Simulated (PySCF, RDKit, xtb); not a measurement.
**Which structure has the formula C2H2NSi+?**

Task: start from the formula C2H2NSi+ (charge +1), draw up candidate structures, narrow them down in stages, and characterise the one that lies lowest at 298.15 K.

Plan: many cheap relaxations first (GFN2-xTB), then density-functional screening, relaxation at PBE0-D3(BJ)/pcseg-1, vibrations (at GFN2-xTB) and a final energy. The numbers are computed, not measured.

1 further run of the same task is left out (set aside as unsound or not needed).

### 1 Possible bonding patterns

A program enumerates the bonding patterns with one Lewis structure each (two rings at most, one unusual centre or charged pair), with their diastereomers. O–O, O–halogen and N–halogen bonds and N–N–N chains are not drawn. That gives 99 candidates.

c013 [C-]1=[Si]2[CH+][N@H+]12; c014 [C]=C[Si]#[NH+]; c028 C1=C2[NH+]=[Si]12; c037 N#CC=[SiH+]; c040 [Si]=C1C=[NH+]1 (triplet); c050 C#C[NH+]=[Si] (triplet); c056 [C+]#[Si]N=C; c073 C1=C2[Si][N@H+]12 (triplet); c075 [C]=C[N+]#[SiH]; c078 [NH2+]1C2=[Si]=C12; c080 [C-]#[N+]C=[SiH+]; c088 C#[N+]C=[Si] (triplet); c108 [C+]#CN[SiH]; c141 C1=[N+]2[Si][C@H]12 (triplet); c148 C1=[N+]2C=[Si]12; c152 [C-]1=C2[SiH+][N@H+]12; c162 [CH+]=CN=[Si] (triplet); c167 [CH+]=CN=[Si]; c173 [C+]1=CN=[SiH]1; c175 [NH+]#CC=[Si] (triplet); c182 N1C2=[Si+][C@H]12; c195 C#C[Si]#[NH+]; c206 [C-]1=[N+]2[CH+][Si@H]12; c222 C1=C2[Si][N@H+]12; c225 [C+]1=[SiH][C-]=[NH+]1; c231 [C+]1=[Si]2N[C@H]12; c243 C=NC#[Si+]; c249 [N+]1=C2[SiH2]C=12; c251 [CH+]=[SiH]C#N; c266 [C]=[NH+][Si]#C (triplet); c284 N=C1[C+]=[SiH]1; c293 [NH+]#CC=[Si]; c303 [C+]#[SiH-][N+]#C; c306 C1=[N+]2[Si][C@H]12; c310 [C]=[N+]1C=[SiH]1 (triplet); c314 [NH2+]=C=C=[Si] (triplet); c315 C1=C2[SiH]=[N+]12; c336 C#[N+]C#[SiH]; c338 [C]=C[Si]#[NH+] (triplet); c343 [C+]#CN[SiH] (triplet); and 59 more.

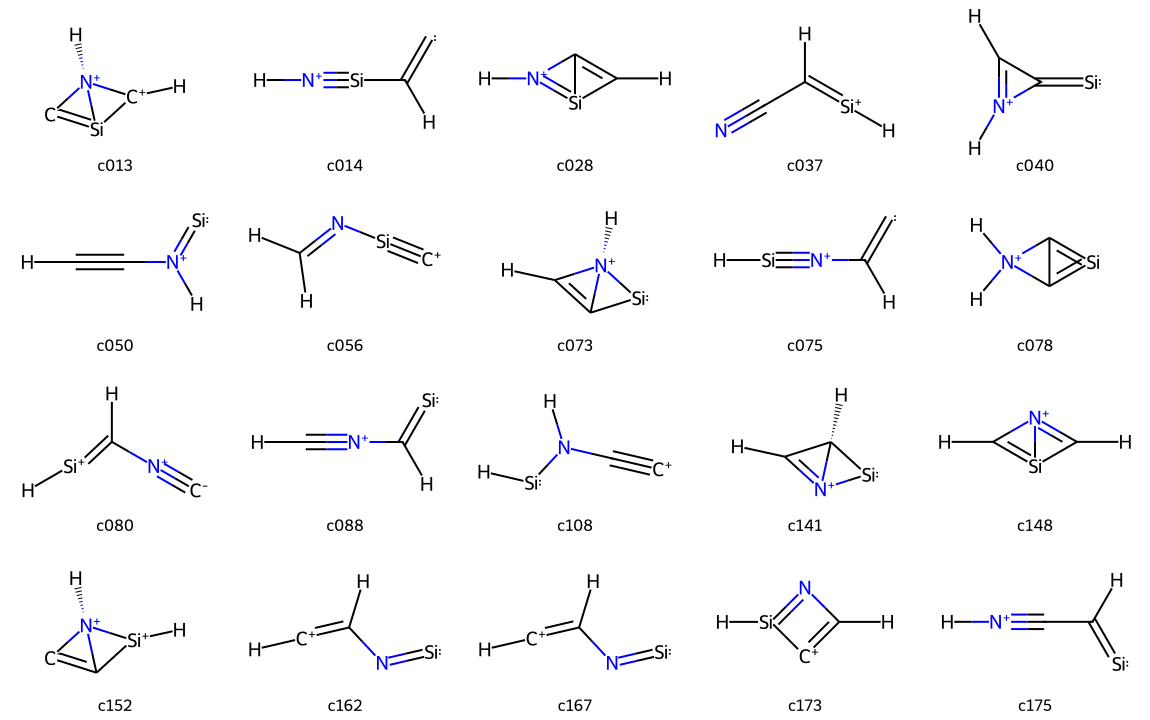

Structural formulas of the candidates (the first 20).

Candidates are built by distance geometry, with a force field where one applies, in up to four conformers (letters a to d). 10 starts with atoms placed at random are added, to find patterns that the rules miss.

### 2 Search with GFN2-xTB

All 130 starts are relaxed the same way. One of them, c934 (atoms placed at random), in full:

start.xyz reads:

```xyz
6
c934
C     -1.192410    -0.884030    -1.631930
C     -0.355500     1.098400    -1.017260
N     -0.831600    -0.937870     0.640600
Si     0.754400    -1.041750    -0.374070
H      0.244410    -1.561330     1.109680
H      0.148860     0.960700    -1.909500
```

Started as:

```bash
$ xtb start.xyz --gfn 2 --opt --chrg 1
```

Standard output, shortened:

```text
* xtb version 6.7.1
[...]
          :  # basis functions                  24          :
[...]
          :  # electrons                        18          :
[...]
          :  Hamiltonian                  GFN2-xTB          :
[...]
          :  net charge                          1          :
          :  unpaired electrons                  0          :
[...]
   *** convergence criteria satisfied after 39 iterations ***
[...]
   *** GEOMETRY OPTIMIZATION CONVERGED AFTER 38 ITERATIONS ***
[...]
   *** convergence criteria satisfied after 3 iterations ***
[...]
         ::                     SUMMARY                     ::
         :::::::::::::::::::::::::::::::::::::::::::::::::::::
         :: total energy              -9.425100228942 Eh    ::
         :: gradient norm              0.000987022102 Eh/a0 ::
         :: HOMO-LUMO gap              1.916952756744 eV    ::
         ::.................................................::
         :: SCC energy                -9.620145461621 Eh    ::
         :: -> isotropic ES            0.106969933050 Eh    ::
         :: -> anisotropic ES         -0.011877628013 Eh    ::
         :: -> anisotropic XC          0.001790794781 Eh    ::
         :: -> dispersion             -0.002931862915 Eh    ::
         :: repulsion energy           0.195045232678 Eh    ::
         :: add. restraining           0.000000000000 Eh    ::
         :: total charge               1.000000000000 e     ::
         :::::::::::::::::::::::::::::::::::::::::::::::::::::
[...]
         9        2.0000           -0.5928369             -16.1319 (HOMO)
        10                         -0.5223902             -14.2150 (LUMO)
[...]
          | TOTAL ENERGY               -9.425100228942 Eh   |
          | GRADIENT NORM               0.000987022102 Eh/α |
          | HOMO-LUMO GAP               1.916952756744 eV   |
           -------------------------------------------------
[...]
```

### 3 What the search left

130 of the 130 relaxations converged; the search merged 61 into others by its test of bonds and energy. 69 distinct structures remain, the lowest 22 here:

| label | start | SMILES after | spin | energy (kcal/mol) | note |
| --- | --- | --- | --- | --- | --- |
| c167a | drawn and random | C=C=[N+]=[Si] | singlet | 0.0 | bonds changed |
| c934 | random and drawn | C#C[NH+]=[Si] | singlet | 20.2 |  |
| c299 | random and drawn | [NH+]#CC=[Si] | singlet | 20.6 |  |
| c293a | drawn and random | [NH+]#CC=[Si] | singlet | 21.2 |  |
| c869a | drawn | [NH2][C][C][Si] ‡ | singlet | 21.5 |  |
| c461a | drawn | C#C[N+]#[SiH] | singlet | 24.7 |  |
| c195a | drawn | C#C[Si]#[NH+] | singlet | 30.8 |  |
| c243a | drawn | [CH2][N][C][Si] ‡ | singlet | 32.4 |  |
| c382a | drawn | [NH][C][C][SiH] ‡ | singlet | 32.9 | bonds changed |
| c284a | drawn | [NH+]#CC#[SiH] | singlet | 33.1 | bonds changed |
| c373a | drawn | C#[N+]C=[Si] | singlet | 33.8 | bonds changed |
| c915a | drawn | [Si]=[N+]1C=C1 | singlet | 36.7 |  |
| c288 | random | [N][C][CH2][Si] ‡ | singlet | 37.6 |  |
| c003 | random and drawn | C#[N+]C#[SiH] | singlet | 47.2 |  |
| c251a | drawn | N#CC=[SiH+] | singlet | 49.8 | bonds changed |
| c518a | drawn | C=C=[N+]=[Si] | triplet | 54.9 |  |
| c306a | drawn | C1=[N+]2[Si][C@H]12 | singlet | 61.5 |  |
| c594a | drawn | C#C[N+]#[SiH] | triplet | 66.7 | bonds changed |
| c414a | drawn | C=[Si+]C#N | singlet | 67.5 |  |
| c744a | drawn | [Si]=C1C=[NH+]1 | singlet | 68.7 | bonds changed |
| c501 | random and drawn | [C]1[CH][NH][Si]1 ‡ | singlet | 72.0 |  |
| c393a | drawn | [C][N][Si][CH2] ‡ | singlet | 72.2 |  |

‡ marks the bonded skeleton alone, with all bonds drawn single: no Lewis structure was assigned that passes a check against the bond lengths.

GFN2-xTB has no spin polarisation, so it can't rank spin states and is rough for open shells.

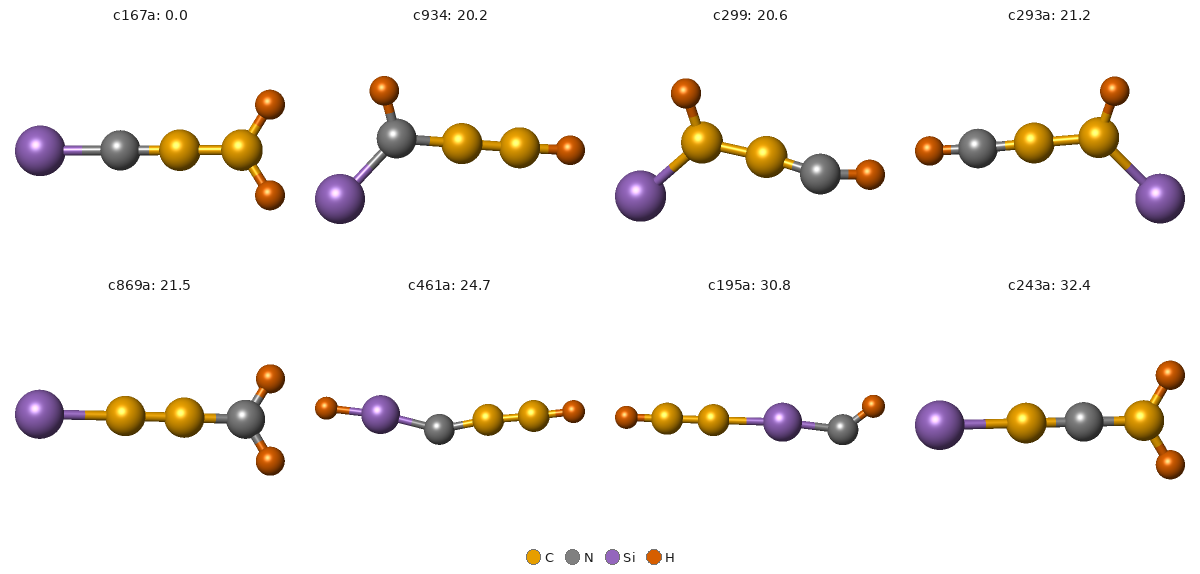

The 8 lowest minima that did not fall apart, with their GFN2-xTB energies in kcal/mol.

### 4 Screening with a density functional

A choice of the minima (the low ones first, few conformers of a pattern, up to a cap) and the lowest that fell apart get a single point at r2SCAN-D4/def2-SVP on the tight-binding geometry, and one at HF/STO-3G for comparison. Some singlets are also tried as triplets at the same geometry (label ending in t). The first, c167a:

calc.py reads:

```python
# C=C=[N+]=[Si]
from pyscf import gto, dft

mol = gto.M(
    atom=[
    ('C', (-3.613769, 1.430801, -0.424094)),
    ('C', (-2.558997, 2.041485, -0.046370)),
    ('N', (-1.546221, 2.629053, 0.316094)),
    ('Si', (-0.179111, 3.414784, 0.797953)),
    ('H', (-4.243270, 0.887567, 0.263844)),
    ('H', (-3.938701, 1.420054, -1.453267)),
],
    max_memory=3720,
    basis='def2-svp',
    verbose=3,
    spin=0,
    charge=1,
)

mf = dft.RKS(mol)
mf.xc = 'r2scan'
mf = mf.density_fit(auxbasis='def2-universal-jkfit')
mf.grids.level = 3
mf.max_cycle = 100
mf.disp = 'd4'
mf.conv_tol = 1e-09
mf.kernel()
if not mf.converged:
    mf = mf.newton().run(mf.mo_coeff, mf.mo_occ)

etot = mf.e_tot
print('E(%s) = %.9f' % ('R2SCAN', etot))
```

Started as:

```bash
$ OMP_NUM_THREADS=2 python calc.py
```

Standard output:

```text
converged SCF energy = -421.022066671252
E(R2SCAN) = -421.022066671
```

It took 3.3 s on 2 threads of AMD EPYC 9R45 (Zen 5), shared host; peak memory 0.35 GiB.

Relative energies in kcal/mol, each column from its lowest structure that stays in one piece:

| label | SMILES | spin | GFN2-xTB | HF/STO-3G | r2SCAN-D4/def2-SVP |
| --- | --- | --- | --- | --- | --- |
| c167a | C=C=[N+]=[Si] | singlet | 0.0 | 0.0 | 0.0 |
| c293a | [NH+]#CC=[Si] | singlet | 21.2 | 28.1 | 15.5 |
| c299 | [NH+]#CC=[Si] | singlet | 20.6 | 27.6 | 15.9 |
| c869a | [NH2][C][C][Si] ‡ | singlet | 21.5 | 21.7 | 16.4 |
| c934 | C#C[NH+]=[Si] | singlet | 20.2 | 15.6 | 34.9 |
| c167at | C=C=[N+]=[Si] | triplet | – | – | 42.1 |
| c293at | [NH+]#CC=[Si] | triplet | – | – | 68.3 |
| c461a | C#C[N+]#[SiH] | singlet | 24.7 | 99.5 | 72.3 |

‡ marks the bonded skeleton alone, with all bonds drawn single: no Lewis structure was assigned that passes a check against the bond lengths.

(Continued in part 2 of 4.)
